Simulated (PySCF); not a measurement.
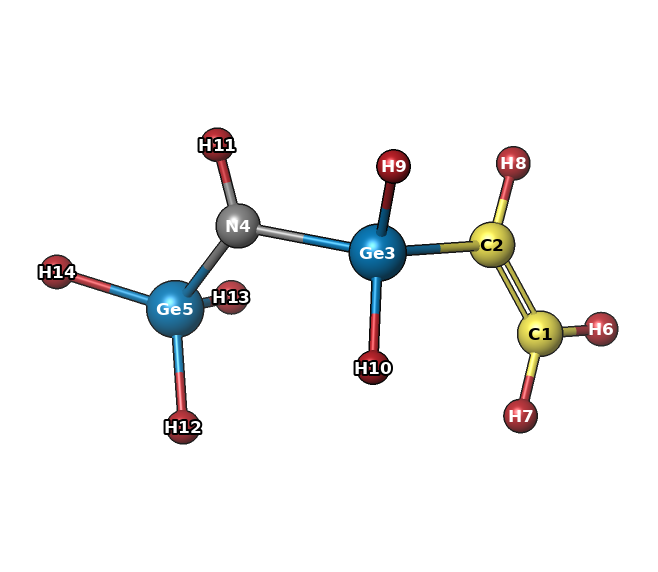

The geometry was computed by an optimisation with GFN2-xTB. No frequency run is at hand to confirm it as a minimum. Method: B3LYP/pcJ-1 (pcSseg-1 on Ge) indirect spin-spin coupling, non-relativistic, gas phase (PySCF 2.14.0). Isotopes: 13C, 1H, 15N.

Give the spin–spin coupling constants of these pairs, with the number of bonds between them: N4/H11, N4/H12, N4/H9, N4/H13.

| pair | bonds apart | J (Hz) |
| --- | --- | --- |
| N4, H11 | 1 | −75.1 |
| N4, H12 | 2 | −9.0 |
| N4, H9 | 2 | −6.0 |
| N4, H13 | 2 | −0.9 |

The geometry is semi-empirical. Around Ge such bond lengths and angles can be off by a tenth of an ångström or more and by several degrees, and values that hang on the shape move with them.

The PySCF run behind this (14 atoms in its input) needed 2.1 min of wall time on one thread of Arm Neoverse V1, with a peak memory of 1 GiB. The host was shared with other jobs.
